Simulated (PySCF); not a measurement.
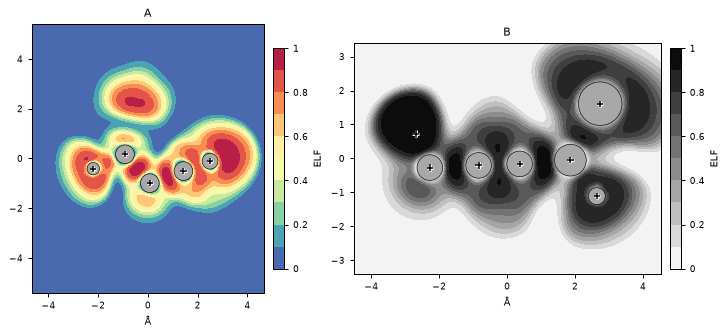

The ELF of 2 systems, each on a plane through atoms (crosses mark nuclei in the plane; grey discs cover the cores).

Theory: wB97X-D/def2-SVPD, SCF density, gas phase (PySCF).

System 1: C$_{3}$H$_{3}$BBrF (SMILES CC#CB(F)Br), the plane of atoms C2, C1 and H8. Geometry: GFN2-xTB.

```xyz
9

C     1.8933    0.0915    0.1480
C     0.4621   -0.0152    0.0671
C    -0.7417   -0.1087    0.0100
B    -2.2348   -0.1905   -0.1034
F    -2.9416   -1.0487    0.6064
Br   -3.2080    0.9262   -1.2731
H     2.3467   -0.8858   -0.0155
H     2.2615    0.7895   -0.6029
H     2.1761    0.4477    1.1383
```

System 2: C$_{5}$H$_{6}$FNSi, the plane of atoms C2, C3 and C4. Geometry: GFN2-xTB.

```xyz
14

N    -1.4469    1.7430    1.7153
C    -1.5136    0.9568    0.8879
C    -1.5809   -0.0334   -0.1499
C    -0.1800   -0.5135   -0.5390
F    -0.3558   -1.4478   -1.5657
C     0.6187   -1.0816    0.6058
C     1.7039   -0.3066    0.6816
Si    1.2712    0.7758   -0.8066
H    -2.1797   -0.8805    0.2037
H    -2.0743    0.3960   -1.0270
H     0.3290   -1.9303    1.2054
H     2.4980   -0.3838    1.4054
H     0.8997    2.1699   -0.5993
H     2.0100    0.5354   -2.0397
```

Question: Which map belongs to which system?

Answer: Panel A is system 2, C$_{5}$H$_{6}$FNSi: the plane holds N, C and F. C–N (1.14 Å): the ELF peaks at about 0.85 between the atoms; a multiple bond. Panel B is system 1, C$_{3}$H$_{3}$BBrF: the plane holds C, B, F, Br and H. C–C (1.21 Å): the ELF peaks at about 0.85 between the atoms (a short, multiple covalent bond).

Timing: of two timed runs behind this (TDDFT wB97X-D/def2-SVPD; inputs of 9 to 14 atoms), the shorter took 45 s of wall time and the longer 89 s, on one thread of Arm Neoverse N1. The hosts were shared, so the times are rough.
